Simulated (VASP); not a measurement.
**Ta under biaxial strain in the (001) plane**

How do stress and energy of Ta follow biaxial strain in the (001) plane?

Method: r2SCAN; plane waves and PAW (Ta_pv), in the first sound run; inputs show where later runs differ, in VASP 6.6.1.

### 1. Set-up

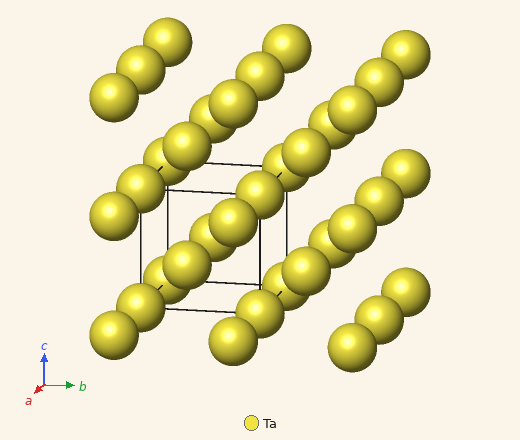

The cell as given, slightly off an axis (tantalum yellow). 2×2×2 cells are drawn. This picture shows the conventional cell, with its axes. Some periodic images of atoms are drawn too.

### 2. Relax the crystal, r2SCAN

The series starts from the cell that this level prefers, so that zero strain is near zero stress.

Level: r2SCAN; plane waves and PAW (Ta_pv).

The input, INCAR:

```
SYSTEM = Ta
PREC = Accurate
ENCUT = 450
EDIFF = 1E-07
NELM = 120
ISMEAR = 1
SIGMA = 0.15
LREAL = .FALSE.
ALGO = Normal
METAGGA = R2SCAN
LASPH = .TRUE.
NBANDS = 11
LORBIT = 11
LWAVE = .FALSE.
LCHARG = .FALSE.
KPAR = 8
IBRION = 2
NSW = 40
ISIF = 3
EDIFFG = -0.005
POTIM = 0.4
```

The input, POSCAR:

```
Ta
1.0
   -1.6550000000      1.6550000000      1.6550000000
    1.6550000000     -1.6550000000      1.6550000000
    1.6550000000      1.6550000000     -1.6550000000
Ta
1
Direct
    0.0000000000      0.0000000000      0.0000000000
```

The input, KPOINTS:

```
Automatic mesh
0
Gamma
25 25 25
0 0 0
```

PAW data sets: Ta_pv (PBE family, release 64).

The run is started by

```bash
> mpirun -np 8 vasp_std
```

The log of the run:

```text
[banner, memory and clock lines left out]
running    8 mpi-ranks, on    1 nodes
[...]
|                                                                             |
|           W    W    AA    RRRRR   N    N  II  N    N   GGGG   !!!           |
|           W    W   A  A   R    R  NN   N  II  NN   N  G    G  !!!           |
|           W    W  A    A  R    R  N N  N  II  N N  N  G       !!!           |
|           W WW W  AAAAAA  RRRRR   N  N N  II  N  N N  G  GGG   !            |
|           WW  WW  A    A  R   R   N   NN  II  N   NN  G    G                |
|           W    W  A    A  R    R  N    N  II  N    N   GGGG   !!!           |
|                                                                             |
|     For optimal performance we recommend to set                             |
|       NCORE = 2 up to number-of-cores-per-socket                            |
|     NCORE specifies how many cores store one orbital (NPAR=cpu/NCORE).      |
|     This setting can greatly improve the performance of VASP for DFT.       |
[...]
DAV:   2    -0.485799620095E+02    0.19045E-03   -0.23680E-04 10541   0.171E-01    0.484E-02
DAV:   3    -0.485799197425E+02    0.42267E-04   -0.12969E-04 10658   0.121E-01    0.189E-02
DAV:   4    -0.485799229062E+02   -0.31637E-05   -0.92409E-07 11046   0.114E-02    0.280E-03
DAV:   5    -0.485799229612E+02   -0.55041E-07   -0.64080E-08  6844   0.270E-03
   2 F= -.48579923E+02 E0= -.48579980E+02  d E =0.921528E-05
 trial-energy change:    0.000009  1 .order    0.000012   -0.000035    0.000058
 step:   0.4124(harm=  0.3761)  dis= 0.00000  next Energy=   -48.579940 (dE=-0.738E-05)
[...]
N       E                     dE             d eps       ncg     rms          rms(c)
DAV:   1    -0.485800212023E+02   -0.98296E-04   -0.27282E-03 10145   0.655E-01    0.841E-02
DAV:   2    -0.485799570519E+02    0.64150E-04   -0.82106E-05 10538   0.100E-01    0.283E-02
DAV:   3    -0.485799404999E+02    0.16552E-04   -0.44612E-05 10640   0.707E-02    0.111E-02
DAV:   4    -0.485799396450E+02    0.85487E-06   -0.32397E-07 11000   0.675E-03    0.165E-03
DAV:   5    -0.485799396289E+02    0.16070E-07   -0.20108E-08  5575   0.151E-03
   3 F= -.48579940E+02 E0= -.48580003E+02  d E =-.745239E-05
[...]
reached required accuracy - stopping structural energy minimisation
```

Elapsed: 80 s, on 8 MPI ranks of Intel Xeon Platinum 8259CL at 2.50GHz (Skylake/Cascade Lake), shared host; peak memory 1.5 GiB.

Lines that name or quote the potential files are left out of all logs, and their timing lines are given in words.

From OUTCAR (step 2):

```text
  Total        0.0019278      0.0019278      0.0019278      0.0000000      0.0000000      0.0000000
  in kB        0.1704854      0.1704854      0.1704854      0.0000000      0.0000000      0.0000000
  external PRESSURE =       0.1704854 kB  Pullay stress =       0.0000000 kB

 POSITION                                       TOTAL-FORCE (eV/Angst)
 -----------------------------------------------------------------------------------
      0.00000      0.00000     -0.00000         0.000000      0.000000     -0.000000
 -----------------------------------------------------------------------------------
    total drift:                               -0.000000     -0.000000      0.000000

  FREE ENERGIE OF THE ION-ELECTRON SYSTEM (eV)
  ---------------------------------------------------
  free  energy   TOTEN  =       -48.5799396289 eV

  energy  without entropy=      -48.5801302705  energy(sigma->0) =      -48.58000318

 reached required accuracy - stopping structural energy minimisation

[... 3 further parts left out ...]
[key lines of the parts left out:]
E-fermi :   5.2601
```

Read from the output:

```
energy(sigma→0) of the program : -48.5800 eV
stress, compression positive   : xx, yy, zz 0.02, 0.02, 0.02 GPa
volume                         : 18.117 Å³
ionic steps                    : 3
```

### 3. Strain along the normal, r2SCAN

One member in full: the plane is strained by -1.5 %, and the strain along the normal is moved by secant steps until the normal stress is under 0.012 GPa or five steps are spent; the atoms relax at each step.

This step took 3 runs, each at a new trial strain with the atoms of the one before; the last is shown.

Level: r2SCAN; plane waves and PAW (Ta_pv).

INCAR: that of step 2 with these lines changed.

```diff
@@ -15,7 +15,7 @@
 LCHARG = .FALSE.
-KPAR = 8
-IBRION = 2
-NSW = 40
-ISIF = 3
-EDIFFG = -0.005
-POTIM = 0.4
+KPAR = 2
+IBRION = 1
+NSW = 25
+ISIF = 2
+EDIFFG = -0.004
+POTIM = 0.3
```

The input, POSCAR:

```
Ta
1.0
   -1.6297237490      1.6297237490      1.6855114640
    1.6297237490     -1.6297237490      1.6855114640
    1.6297237490      1.6297237490     -1.6855114640
Ta
1
Direct
    0.0000000000      0.0000000000      0.0000000000
```

KPOINTS is that of step 2.

The run is started by

```bash
> mpirun -np 2 vasp_std
```

The log of the run:

```text
[banner, memory and clock lines left out]
running    2 mpi-ranks, on    1 nodes
[...]
[... a notice as in an earlier step ...]

 LDA part: xc-table for (None), standard interpolation
 POSCAR, INCAR and KPOINTS ok, starting setup
[...]
entering main loop
       N       E                     dE             d eps       ncg     rms          rms(c)
DAV:   1     0.142356795668E+02    0.14236E+02   -0.59538E+03 26189   0.886E+02
DAV:   2    -0.509670901848E+02   -0.65203E+02   -0.63610E+02 28628   0.240E+02
DAV:   3    -0.518823715093E+02   -0.91528E+00   -0.89909E+00 31773   0.278E+01
DAV:   4    -0.518856641508E+02   -0.32926E-02   -0.32895E-02 29322   0.168E+00
[...]
DAV:  12    -0.485735201910E+02   -0.73838E-06   -0.22301E-07 28421   0.464E-03    0.250E-03
DAV:  13    -0.485735196756E+02    0.51533E-06   -0.11622E-07 15628   0.380E-03    0.107E-04
DAV:  14    -0.485735196784E+02   -0.27662E-08   -0.39729E-09 13685   0.761E-04
   1 F= -.48573520E+02 E0= -.48573489E+02  d E =-.485735E+02
 BRION: g(F)=  0.141E-61 g(S)=  0.000E+00
 reached required accuracy - stopping structural energy minimisation
```

It took 5.6 min on 2 MPI ranks; peak memory 0.55 GiB; 8.9 min of CPU time.

Parts of OUTCAR (step 3):

```text
  Total        0.4167950      0.4167950     -0.0000016      0.0000000      0.0000000      0.0000000
  in kB       37.2917997     37.2917997     -0.0001451      0.0000000      0.0000000      0.0000000
  external PRESSURE =      24.8611515 kB  Pullay stress =       0.0000000 kB

 POSITION                                       TOTAL-FORCE (eV/Angst)
 -----------------------------------------------------------------------------------
      0.00000      0.00000      0.00000        -0.000000     -0.000000      0.000000
 -----------------------------------------------------------------------------------
    total drift:                                0.000000      0.000000      0.000000

  FREE ENERGIE OF THE ION-ELECTRON SYSTEM (eV)
  ---------------------------------------------------
  free  energy   TOTEN  =       -48.5735196784 eV

  energy  without entropy=      -48.5734290096  energy(sigma->0) =      -48.57348946

[... 1 part as in an earlier step ...]

[... 3 further parts left out ...]
[key lines of the parts left out:]
E-fermi :   5.3636
```

This run gave:

| Quantity | Value |
| --- | --- |
| energy(sigma→0) of the program | -48.5735 eV |
| stress, compression positive | xx, yy, zz 3.73, 3.73, 0.00 GPa |
| ionic steps | 1 |

### 4. All members

The other members went through these steps as far as the tables show, with the same cutoff and, step by step, the same mesh; 17 runs are not shown. The session took 3.3 core hours (wall time by ranks) on a shared machine.

```tsv
in-plane strain (%)	strain along the normal (%)	in-plane stress, tension positive (GPa)	energy above the unstrained row (meV/atom)
-2.000	2.539	-4.986	11.430
-1.500	1.872	-3.729	6.512
-1.000	1.228	?	?
-0.500	0.600	-1.269	0.785
0	0.006	-0.005	0.000
0.500	-0.589	1.195	0.673
1.000	-1.200	2.278	2.636
1.500	-1.791	3.346	5.737
2.000	-2.376	4.385	10.082
```

### 5. Stress from the known rows

Fitting a parabola to the 8 known rows (e: strain in %) gives stress = − 0.07288 e² + 2.354 e − 0.01482 in GPa; the residuals are 0.031 GPa r.m.s.

At e = -1 this predicts -2.441 GPa.

### 6. The withheld row

The calculation gives -2.497 GPa, so the prediction is 0.056 GPa too high, within twice the residual of the fit.

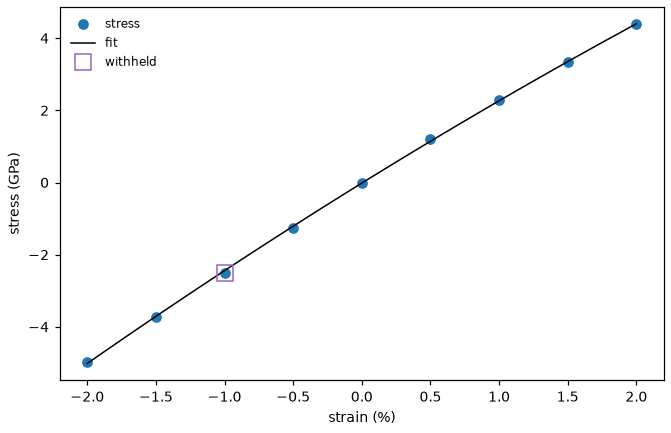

The rows, the fit and the withheld row.

Slopes at zero strain, from cubics through all rows: strain ratio -1.205, stress over strain 241 GPa.

### 7. Outcome

```json
{"error of the predicted stress": "0.056 GPa", "ratio of normal to in-plane strain": "-1.205", "biaxial modulus": "241 GPa"}
```

**Reading.** As a check, the curvature of the energy gives 245 GPa for the same modulus (energy per volume = M × strain²), 2 % from the slope of the stress. These are static values: temperature and zero-point motion are left out. In a metal the slopes also depend on mesh and smearing, which were held through the series.

[Lines on the potential files, build, host, timing and source positions are cut from VASP's logs without a mark.]

[Logs are printed without paths, hosts, clocks, repeated set-up lines and the standing remarks that a program may print on its own settings, such as how far it seeks lower states.]

[Hosts, paths, dates, database ids (printed as entryN), source tags and the programs' standing remarks are cut or masked in the printed files.]

[In band tables of VASP the shares of atoms and orbitals are scaled to a sum of 1 inside the atoms' spheres.]
